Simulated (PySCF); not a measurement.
Si3H7F: geometry relaxation

System: Si3H7F, SMILES F[SiH]([SiH3])[SiH3].
Method: PBE0-D3(BJ)/def2-SVP geometry optimisation, gas phase (PySCF 2.14.0).

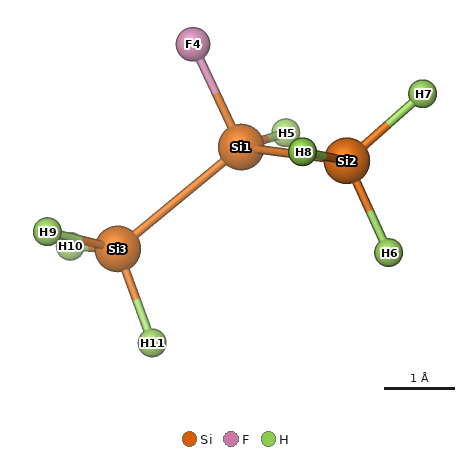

Fig. 1: The structure as given in the input (ball-and-stick view, seen at a tilt; atoms are numbered from 1 in the order of the input). Bond lengths as drawn: F–Si 1.65 Å, H–Si 1.44 to 1.48 Å and Si–Si 2.32 to 2.33 Å.

Input:
```
{"job": {"xc": "PBE0", "basis": "def2-SVP", "d3": "d3bj", "grid": 2, "kind": "geom", "shake": 0.01}, "charge": 0, "multiplicity": 1}
Si     0.423998     0.180344     0.687842
Si    -1.617809    -0.928527     0.830216
Si     1.301647     0.687550    -1.395569
F      0.195555     1.646400     1.411981
H      1.403877    -0.360111     1.592041
H     -1.510012    -2.208858     0.139713
H     -2.043743    -1.215919     2.199761
H     -2.687864    -0.182729     0.180795
H      0.599496     1.764409    -2.064821
H      2.728031     1.090228    -1.336573
H      1.239512    -0.501286    -2.235086
```

The first line tells a small driver script what to run in PySCF; the rest is the geometry in Å.

Machine: 1 CPU thread, shared host.

Run as:
```bash
OMP_NUM_THREADS=1 python <driver script> task.json out
```

What the program printed:
```
step   0  E = -971.74103360  max force = 0.025295
step   1  E = -971.74946901  max force = 0.004813
step   2  E = -971.74980447  max force = 0.001826
step   3  E = -971.74991072  max force = 0.000657
step   4  E = -971.74995978  max force = 0.001381
step   5  E = -971.75006331  max force = 0.001760
step   6  E = -971.75012656  max force = 0.000984
step   7  E = -971.75017199  max force = 0.000234
step   8  E = -971.75020312  max force = 0.000880
step   9  E = -971.75022948  max force = 0.000996
step  10  E = -971.75023975  max force = 0.000479
step  11  E = -971.75024160  max force = 0.000072
optimisation converged
```

Trajectory as extended XYZ (Å, eV, eV/Å), 12 frames, from step=0 to step=11:
```
11
Properties=species:S:1:pos:R:3:forces:R:3 step=0 energy=-26442.42038
Si    0.4240    0.1803    0.6878   -0.5633   1.3007   0.3767
Si   -1.6178   -0.9285    0.8302    0.2609  -0.0466  -0.1136
Si    1.3016    0.6875   -1.3956    0.5104  -0.2408   0.1604
F     0.1956    1.6464    1.4120   -0.2380   0.0912  -0.2113
H     1.4039   -0.3601    1.5920    0.8405  -0.9555   0.4173
H    -1.5100   -2.2089    0.1397    0.1111  -0.6757  -0.3810
H    -2.0437   -1.2159    2.1998   -0.0120   0.0019   0.6516
H    -2.6879   -0.1827    0.1808   -0.4502   0.5028  -0.3583
H     0.5995    1.7644   -2.0648   -0.6075   0.6285  -0.2782
H     2.7280    1.0902   -1.3366    0.2219   0.0509   0.2167
H     1.2395   -0.5013   -2.2351   -0.0737  -0.6574  -0.4804
11
Properties=species:S:1:pos:R:3:forces:R:3 step=1 energy=-26442.64992
Si    0.4353    0.2867    0.7761   -0.0572  -0.2475  -0.2419
Si   -1.5876   -0.9014    0.7849   -0.0051   0.0704   0.0900
Si    1.2731    0.6244   -1.3895    0.0604   0.0979   0.0682
F     0.1716    1.7548    1.4447    0.0445   0.0719   0.0962
H     1.4497   -0.4499    1.5879    0.0214   0.0354   0.0881
H    -1.4323   -2.1993    0.0614    0.0571  -0.0223  -0.0081
H    -1.9888   -1.1699    2.1998   -0.0693  -0.0169  -0.0182
H    -2.6450   -0.0984    0.1014   -0.0291   0.0108   0.0067
H     0.4771    1.7051   -2.0414   -0.0035   0.0365  -0.0462
H     2.7083    1.0335   -1.2972   -0.0038   0.0322  -0.0700
H     1.1715   -0.6140   -2.2177   -0.0154  -0.0685   0.0351
11
Properties=species:S:1:pos:R:3:forces:R:3 step=2 energy=-26442.65904
Si    0.4398    0.2764    0.7745   -0.0114  -0.0939  -0.0938
Si   -1.5930   -0.8975    0.7905   -0.0070   0.0297   0.0281
Si    1.2771    0.6319   -1.3916    0.0113   0.0431   0.0209
F     0.1894    1.7430    1.4569    0.0225   0.0412   0.0490
H     1.4529   -0.4520    1.5994   -0.0026   0.0000   0.0172
H    -1.4229   -2.1947    0.0656    0.0268  -0.0047   0.0007
H    -2.0179   -1.1736    2.1972   -0.0245   0.0005  -0.0150
H    -2.6479   -0.0949    0.1000   -0.0016  -0.0001   0.0034
H     0.4733    1.7041   -2.0538    0.0024  -0.0057  -0.0080
H     2.7113    1.0500   -1.3277   -0.0130   0.0176  -0.0268
H     1.1707   -0.6211   -2.2007   -0.0029  -0.0279   0.0244
11
Properties=species:S:1:pos:R:3:forces:R:3 step=3 energy=-26442.66194
Si    0.4465    0.2703    0.7767    0.0113   0.0338   0.0239
Si   -1.5936   -0.8898    0.7914   -0.0051   0.0020  -0.0131
Si    1.2747    0.6344   -1.3907   -0.0134  -0.0055  -0.0065
F     0.2113    1.7356    1.4731    0.0119  -0.0049   0.0066
H     1.4565   -0.4607    1.6046   -0.0088  -0.0232  -0.0195
H    -1.4091   -2.1853    0.0654    0.0028   0.0019   0.0048
H    -2.0406   -1.1710    2.1895   -0.0001   0.0065   0.0005
H    -2.6420   -0.0860    0.0921    0.0049  -0.0030  -0.0058
H     0.4576    1.6922   -2.0601   -0.0075  -0.0145   0.0007
H     2.7051    1.0659   -1.3545   -0.0038   0.0097   0.0005
H     1.1664   -0.6341   -2.1771    0.0079  -0.0028   0.0080
11
Properties=species:S:1:pos:R:3:forces:R:3 step=4 energy=-26442.66327
Si    0.4528    0.2688    0.7814    0.0132   0.0710   0.0582
Si   -1.5921   -0.8819    0.7899   -0.0047  -0.0035  -0.0212
Si    1.2697    0.6329   -1.3894   -0.0161  -0.0178  -0.0130
F     0.2296    1.7325    1.4871    0.0095  -0.0255  -0.0091
H     1.4601   -0.4717    1.6043   -0.0081  -0.0256  -0.0261
H    -1.4005   -2.1770    0.0643   -0.0060   0.0019   0.0056
H    -2.0524   -1.1640    2.1832    0.0064   0.0072   0.0052
H    -2.6338   -0.0767    0.0825    0.0055  -0.0041  -0.0082
H     0.4380    1.6764   -2.0630   -0.0104  -0.0150   0.0006
H     2.6959    1.0783   -1.3702   -0.0012   0.0067   0.0082
H     1.1656   -0.6460   -2.1598    0.0119   0.0047  -0.0003
11
Properties=species:S:1:pos:R:3:forces:R:3 step=5 energy=-26442.66609
Si    0.4705    0.2664    0.7954    0.0069   0.0905   0.0782
Si   -1.5874   -0.8595    0.7854   -0.0028  -0.0077  -0.0200
Si    1.2542    0.6261   -1.3862   -0.0101  -0.0272  -0.0160
F     0.2799    1.7238    1.5240    0.0038  -0.0417  -0.0231
H     1.4705   -0.5055    1.5979   -0.0028  -0.0190  -0.0256
H    -1.3848   -2.1559    0.0648   -0.0170  -0.0003   0.0059
H    -2.0784   -1.1375    2.1688    0.0121   0.0064   0.0098
H    -2.6102   -0.0502    0.0554    0.0041  -0.0043  -0.0095
H     0.3791    1.6260   -2.0702   -0.0122  -0.0122  -0.0026
H     2.6659    1.1147   -1.4055    0.0023   0.0030   0.0161
H     1.1736   -0.6767   -2.1193    0.0157   0.0125  -0.0131
11
Properties=species:S:1:pos:R:3:forces:R:3 step=6 energy=-26442.66781
Si    0.4832    0.2642    0.8047   -0.0040   0.0506   0.0429
Si   -1.5852   -0.8427    0.7834   -0.0007  -0.0034  -0.0066
Si    1.2432    0.6195   -1.3856   -0.0007  -0.0175  -0.0087
F     0.3166    1.7157    1.5488    0.0006  -0.0266  -0.0155
H     1.4783   -0.5328    1.5878    0.0019  -0.0078  -0.0145
H    -1.3837   -2.1437    0.0708   -0.0149  -0.0020   0.0048
H    -2.0928   -1.1109    2.1628    0.0089   0.0048   0.0077
H    -2.5937   -0.0307    0.0369    0.0021  -0.0026  -0.0061
H     0.3336    1.5824   -2.0775   -0.0083  -0.0081  -0.0049
H     2.6405    1.1469   -1.4244    0.0020   0.0033   0.0136
H     1.1930   -0.6964   -2.0975    0.0131   0.0095  -0.0128
11
Properties=species:S:1:pos:R:3:forces:R:3 step=7 energy=-26442.66904
Si    0.4916    0.2600    0.8085   -0.0120  -0.0086  -0.0095
Si   -1.5862   -0.8303    0.7851    0.0011   0.0021   0.0079
Si    1.2370    0.6139   -1.3877    0.0065  -0.0012   0.0014
F     0.3436    1.7063    1.5637   -0.0013   0.0014  -0.0007
H     1.4844   -0.5559    1.5744    0.0047   0.0016  -0.0012
H    -1.3957   -2.1387    0.0834   -0.0066  -0.0027   0.0035
H    -2.1003   -1.0829    2.1651    0.0028   0.0037   0.0028
H    -2.5838   -0.0159    0.0265   -0.0001   0.0001  -0.0010
H     0.2987    1.5428   -2.0878   -0.0024  -0.0033  -0.0055
H     2.6191    1.1801   -1.4313   -0.0007   0.0048   0.0071
H     1.2246   -0.7080   -2.0895    0.0079   0.0020  -0.0048
11
Properties=species:S:1:pos:R:3:forces:R:3 step=8 energy=-26442.66989
Si    0.4954    0.2530    0.8057   -0.0122  -0.0453  -0.0410
Si   -1.5903   -0.8230    0.7902    0.0018   0.0046   0.0139
Si    1.2364    0.6107   -1.3921    0.0076   0.0098   0.0071
F     0.3592    1.6962    1.5674   -0.0025   0.0223   0.0095
H     1.4883   -0.5729    1.5605    0.0039   0.0051   0.0064
H    -1.4160   -2.1399    0.1006    0.0010  -0.0023   0.0022
H    -2.1027   -1.0574    2.1742   -0.0014   0.0030  -0.0008
H    -2.5815   -0.0067    0.0253   -0.0013   0.0018   0.0029
H     0.2779    1.5122   -2.1011    0.0021  -0.0001  -0.0045
H     2.6040    1.2116   -1.4291   -0.0029   0.0054   0.0015
H     1.2622   -0.7122   -2.0913    0.0038  -0.0042   0.0029
11
Properties=species:S:1:pos:R:3:forces:R:3 step=9 energy=-26442.67061
Si    0.4966    0.2423    0.7971   -0.0057  -0.0512  -0.0454
Si   -1.5974   -0.8178    0.7988    0.0013   0.0039   0.0115
Si    1.2394    0.6087   -1.3990    0.0041   0.0131   0.0074
F     0.3699    1.6838    1.5635   -0.0029   0.0288   0.0118
H     1.4910   -0.5893    1.5440    0.0005   0.0045   0.0086
H    -1.4442   -2.1450    0.1244    0.0058  -0.0013   0.0010
H    -2.1024   -1.0289    2.1894   -0.0030   0.0017  -0.0023
H    -2.5840    0.0008    0.0306   -0.0017   0.0021   0.0047
H     0.2635    1.4816   -2.1199    0.0042   0.0015  -0.0024
H     2.5897    1.2485   -1.4215   -0.0034   0.0042  -0.0024
H     1.3107   -0.7131   -2.0968    0.0009  -0.0073   0.0077
11
Properties=species:S:1:pos:R:3:forces:R:3 step=10 energy=-26442.67089
Si    0.4955    0.2348    0.7888    0.0007  -0.0246  -0.0230
Si   -1.6026   -0.8163    0.8055   -0.0001   0.0013   0.0042
Si    1.2432    0.6084   -1.4041    0.0007   0.0071   0.0031
F     0.3720    1.6771    1.5559   -0.0023   0.0165   0.0052
H     1.4911   -0.5967    1.5345   -0.0021   0.0020   0.0053
H    -1.4621   -2.1496    0.1405    0.0048  -0.0003   0.0003
H    -2.1005   -1.0129    2.2006   -0.0014   0.0004  -0.0012
H    -2.5888    0.0036    0.0379   -0.0013   0.0006   0.0032
H     0.2603    1.4658   -2.1340    0.0027   0.0003  -0.0011
H     2.5830    1.2703   -1.4154   -0.0019   0.0019  -0.0023
H     1.3418   -0.7128   -2.0999    0.0003  -0.0053   0.0062
11
Properties=species:S:1:pos:R:3:forces:R:3 step=11 energy=-26442.67094
Si    0.4940    0.2331    0.7848    0.0018  -0.0006  -0.0037
Si   -1.6045   -0.8166    0.8081   -0.0003   0.0001  -0.0005
Si    1.2454    0.6084   -1.4061   -0.0003   0.0007   0.0002
F     0.3696    1.6769    1.5504   -0.0014   0.0032  -0.0010
H     1.4898   -0.5964    1.5327   -0.0023   0.0008   0.0022
H    -1.4665   -2.1514    0.1456    0.0021   0.0001   0.0001
H    -2.0986   -1.0095    2.2051    0.0003  -0.0004   0.0001
H    -2.5923    0.0032    0.0426   -0.0007  -0.0008   0.0013
H     0.2622    1.4617   -2.1403    0.0006  -0.0013  -0.0007
H     2.5823    1.2759   -1.4134   -0.0005   0.0005  -0.0009
H     1.3516   -0.7137   -2.0992    0.0007  -0.0023   0.0028
```

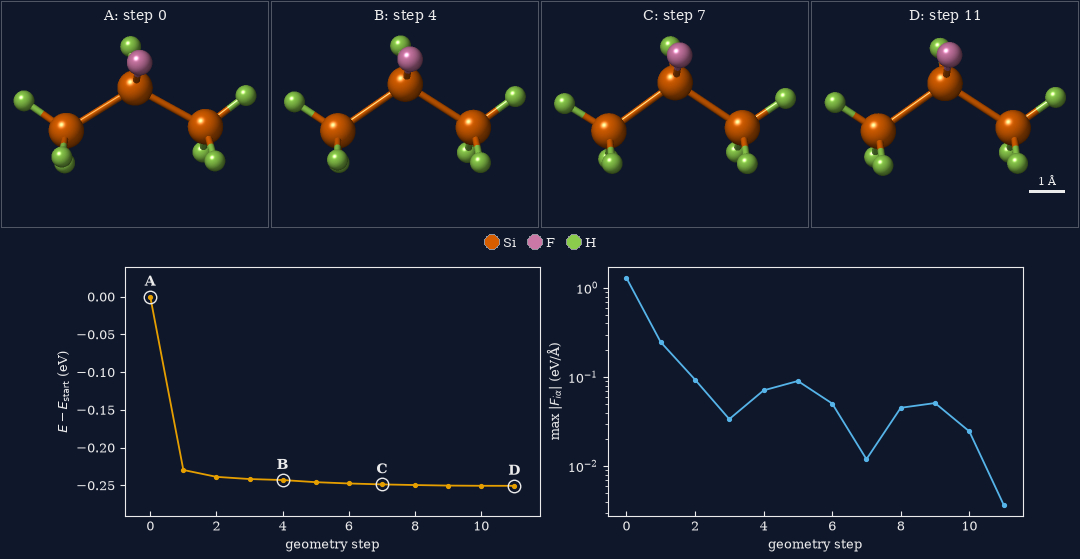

Fig. 2: Frames of the relaxation (ball-and-stick view, seen at a tilt) above the curves, on which the letters mark them (steps are counted from 0).

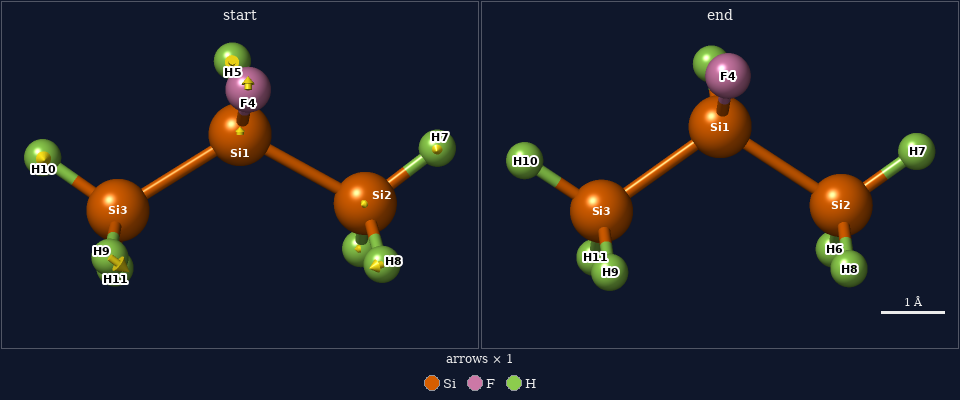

Fig. 3: Before (left) and after (right) the relaxation, at one scale (ball-and-stick view, seen at a tilt). The yellow arrows give the displacements, at true length. After 11 geometry steps the energy has fallen by 0.251 eV. The largest force component goes from 1.3 to 0.0037 eV/Å. The largest move after the best rigid fit is that of H9, 0.42 Å. Largest moves by element: H 0.42 Å, F 0.22 Å, Si 0.13 Å. Distances before and after: Si1–H5 1.439 → 1.496 Å, Si3–H9 1.449 → 1.495 Å, Si2–H6 1.459 → 1.497 Å, Si2–H7 1.463 → 1.494 Å. Among the angles that change: F4–Si1–H5 98.8° → 107.8°, Si2–Si1–Si3 119.4° → 111.5°, Si3–Si1–F4 104.6° → 108.6°. (Atoms are counted from 1 in the order of the input.)

Results in brief:

| quantity | value |
| --- | --- |
| outcome | converged |
| total energy | −971.750242 hartree |
| dipole moment | 1.29 D |
| point group | C1 |
| wall time | 2.2 min |
| peak memory | 0.53 GiB |

Hardware used: one thread of Intel Xeon Platinum 8175M. The machine was shared with other jobs.
